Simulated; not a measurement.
# 1T-PbCl₂ 3 layers: electron bands in an electric field

1T-PbCl₂ 3 layers, a = 4.346 Å in the plane. A PBE calculation by the program (a plane-wave cutoff of 420 eV and 18 × 18 × 1 k-points). The field stands at right angles to the layer. Each panel has its zero at its own valence-band top.

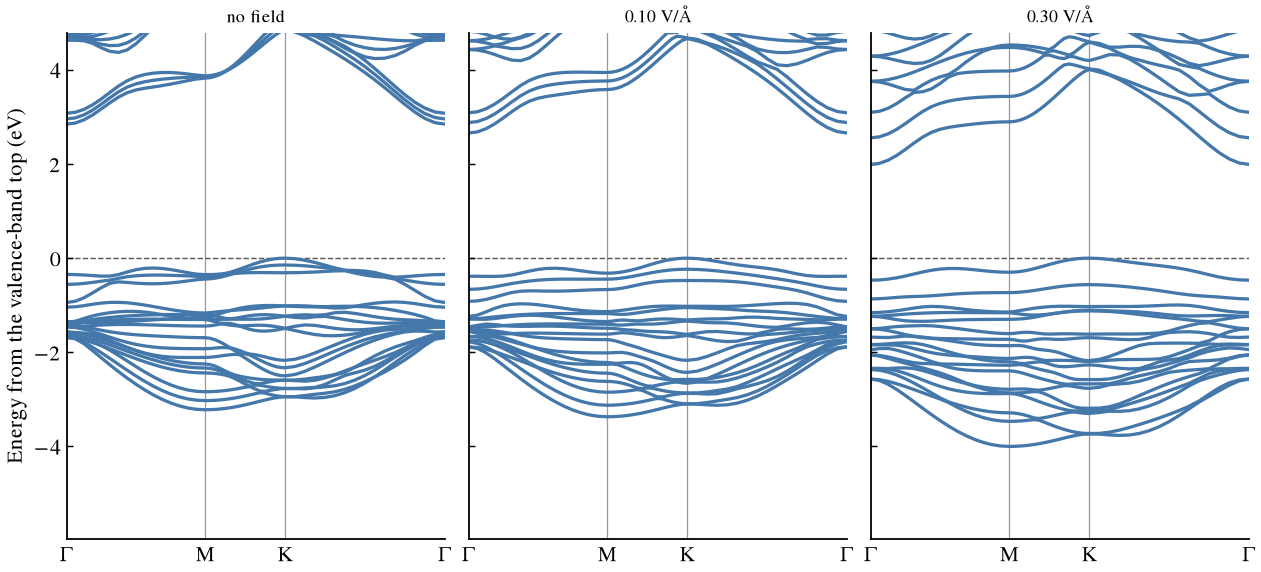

| field | gap on the path (eV) | smallest vertical gap (eV) | valence top | conduction bottom |
| --- | --- | --- | --- | --- |
| no field | 2.85 | 3.19 | K | Γ |
| 0.10 V/Å | 2.66 | 3.04 | K | Γ |
| 0.30 V/Å | 1.99 | 2.46 | K | Γ |

The gap on this path is largest with no field, 2.85 eV, and smallest with 0.30 V/Å, 1.99 eV. PBE as a rule gives too small a gap, so the measured one is probably larger. Spin–orbit coupling is left out.

Run times and hardware (PBE-D3(BJ), PbCl2, 9 atoms, k-mesh 18×18×1, cutoff 420 eV), all on 4 threads of Intel Xeon at 2.50GHz (Skylake/Cascade Lake), shared host:

| run | runs | wall time |
| --- | --- | --- |
| SCF, bands and DOS | 1 | 83 s |
| SCF and bands | 2 | 87 to 88 s each |
